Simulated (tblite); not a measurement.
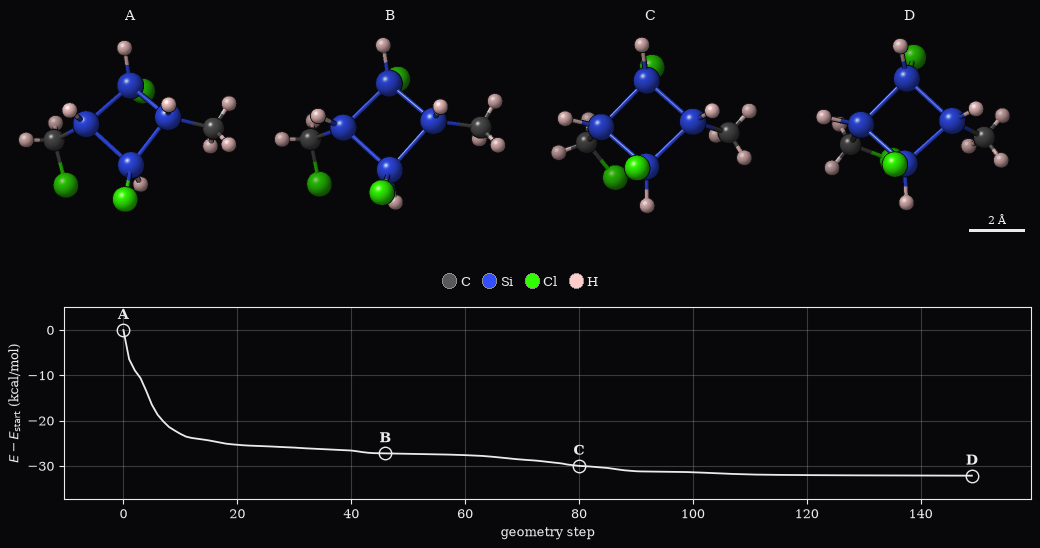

Frames of a relaxation of C$_{2}$H$_{9}$Cl$_{3}$Si$_{4}$, marked on the history of the run. A ball-and-stick model, seen at a tilt.

The calculation used GFN2-xTB geometry optimisation, gas phase (tblite). 

Q: Describe the path.

A: Over 149 geometry steps the energy falls by 32.1 kcal/mol. The atom that moves furthest after the best rigid fit is a Cl atom (2.03 Å). By element the largest moves are Cl 2.03 Å, H 1.95 Å, Si 0.85 Å, C 0.80 Å. Among the contacts that change: Si–Si 3.062 → 3.385 Å, Cl–Si 3.236 → 3.554 Å, Si–Si 2.218 → 2.390 Å, Si–Si 2.240 → 2.389 Å. Bond angles that change, for instance: C–Si–H 116.5° → 101.1°, Si–Si–H 110.4° → 123.8°, Cl–Si–H 115.2° → 102.7°. Groups turn about C–Si by about 45°, Si–Si by about 45°, Si–Si by about 35°. The run took 5 s on 1 thread of Arm Neoverse N1 (shared host). From step 0 to 46: an H atom moves most (0.98 Å), energy −27.2 kcal/mol. From step 46 to 80: a Cl atom moves most (1.37 Å), energy −2.76 kcal/mol. From step 80 to 149: a Cl atom moves most (0.91 Å), energy −2.16 kcal/mol.
